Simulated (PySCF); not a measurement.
```xyz
13
charge 0, multiplicity 1
C     2.1956    0.0099   -0.4129
C     1.4402    0.7053    0.4458
O     0.1145    0.6344    0.6312
C    -0.6121   -0.2740   -0.1637
C    -2.0689   -0.1799    0.2147
H     1.7943   -0.7364   -1.0998
H     3.2702    0.1930   -0.4337
H     1.8783    1.4473    1.1209
H    -0.4614   -0.0334   -1.2333
H    -0.2246   -1.2984   -0.0048
H    -2.6664   -0.8819   -0.3849
H    -2.2098   -0.4232    1.2780
H    -2.4500    0.8373    0.0424
```

What structure does this define?

It has 13 atoms: 4 carbon, 8 hydrogen and 1 oxygen (C4H8O). As SMILES it reads `C=COCC`. It has no ring. Among its groups: ether, alkene. This geometry has Cs symmetry. Coordination: 2 C trigonal planar; 1 O bent; 2 C tetrahedral.

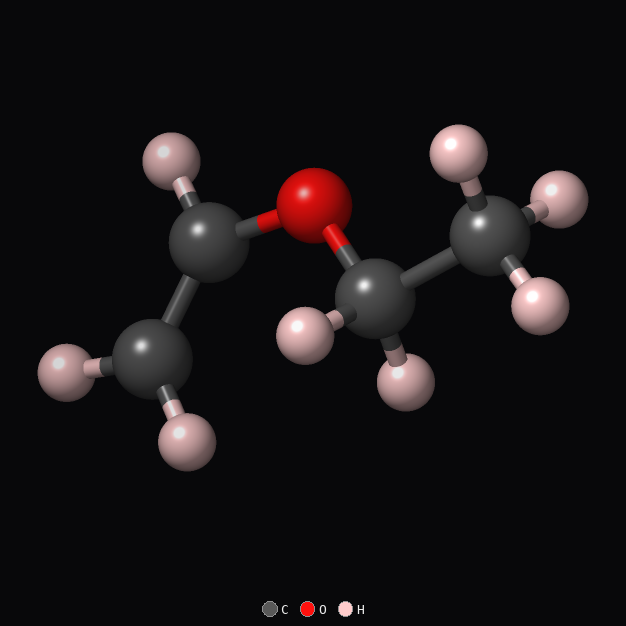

(Drawn from a calculation with PySCF.)

Run time: the B3LYP/pcJ-1 indirect spin-spin coupling run behind this (13 atoms in its input) needed 14 s of wall time on one thread (processor not recorded).
